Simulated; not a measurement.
```yaml
atoms:
  - { symbol: C, position_ang: [1.8146, 0.2826, 0.4807] }
  - { symbol: Br, position_ang: [0.4076, -2.6183, 2.6270] }
  - { symbol: Na, position_ang: [-1.7248, -1.4868, 1.2336] }
  - { symbol: Si, position_ang: [1.0069, -1.1337, -0.4939] }
  - { symbol: Si, position_ang: [0.3665, -3.1781, 0.1590] }
  - { symbol: H, position_ang: [1.3372, 1.2538, 0.2720] }
  - { symbol: H, position_ang: [2.8798, 0.3689, 0.2079] }
  - { symbol: H, position_ang: [1.7504, 0.0726, 1.5592] }
  - { symbol: H, position_ang: [1.0940, -0.8719, -1.9699] }
```

Geometry: B3LYP-D3(BJ)/def2-SVP.

Theory: isolated molecule in a Gaussian basis; Kohn-Sham density functional theory, functional PBE0.

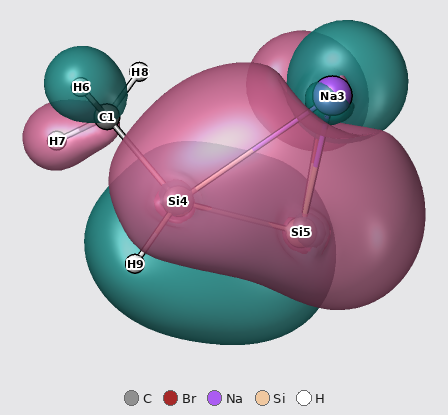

CH₄BrNaSi₂. The HOMO at ±0.05 Å⁻³ᐟ² (teal and pink are the two phases), seen at a tilt.

Describe this orbital and give its energy.

Answer. By Hirshfeld shares it lies mainly on Si5 (about 40 %), Si4 (about 40 %), Na3 (about 10 %) and Br2 (about 10 %). Its energy is −5.20 eV.

Cost: the run behind this (9 atoms in its input) took 14 s (wall time) on 2 threads of Arm Neoverse V2. Command: `dft run input.yaml --threads 2 --pin off --max-ram 4350MiB --events-out events.jsonl --progress --plain --runs-dir runs`. The host was shared with other jobs. The program was a development build.
